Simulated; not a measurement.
For Cm in [Rn] 5f7 6d1 7s2, the spin moment of the 5f shell is fixed at a series of values. Level of theory: scalar-relativistic Kohn-Sham, PBE, spin-polarised, spherical densities, point nucleus. Computed with the in-house radial solver. Wanted, and plotted below: the energy and the exchange splitting.

The energy falls with the moment, to −7.06 eV at M = 7 μB, the largest moment run, in line with Hund's first rule (at fractional spins the functional's fractional-spin error adds to the fall). A fit E = −I M²/4 gives an exchange integral I of about 0.58 eV, and the exchange splitting grows nearly in proportion to M, to 4.04 eV (0.58 eV per μB).

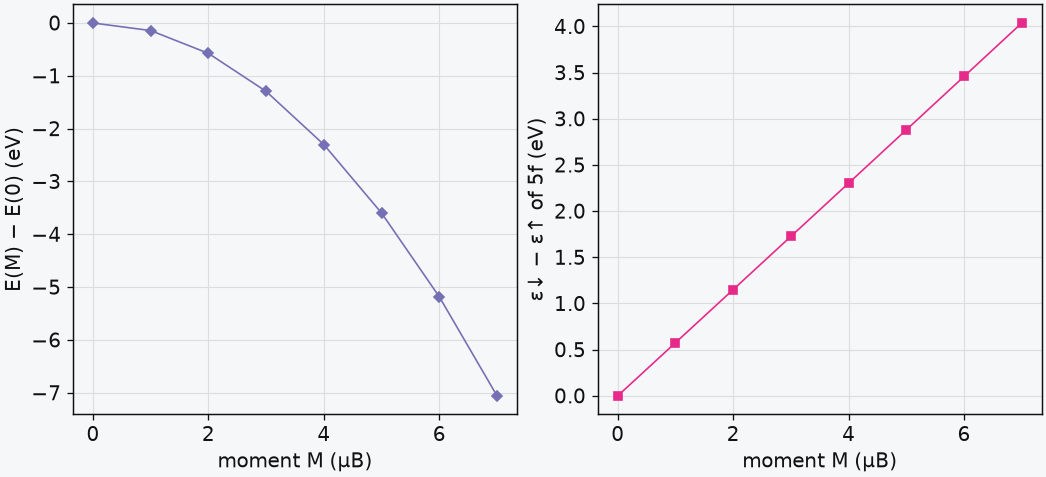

Timing: 8 timed runs behind this took 0.53 to 0.54 s of wall time each (median 0.53 s), on one thread (processor not recorded).
